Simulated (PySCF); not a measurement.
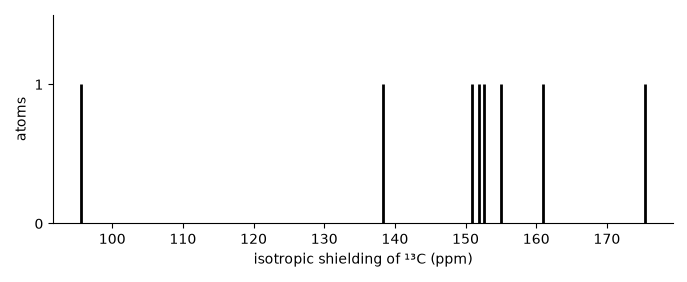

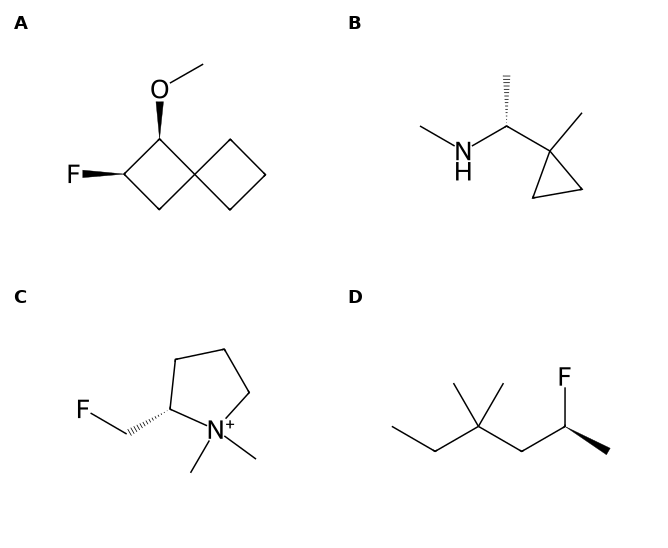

The sticks are computed shieldings of one of the molecules, for one fixed geometry (PBE0-D3(BJ)/def2-SVP) without averaging over rotations. Low shielding means a high chemical shift. Method: GIAO PBE0/pcSseg-1 NMR shielding, non-relativistic, IEF-PCM dimethylsulfoxide (PySCF 2.14.0).

Question: Which molecule gives this pattern?

Answer: D, `CCC(C)(C)C[C@H](C)F`. Its 8 C atoms give lines at 95.6, 138.3, 150.9, 151.9, 152.6, 155.0, 160.9, 175.4 ppm.

Time and hardware: 4 timed runs behind this (PBE0/pcSseg-1 NMR shielding; inputs of 23 to 26 atoms) took 96 s to 1.9 min of wall time each, on one thread (processor not recorded).
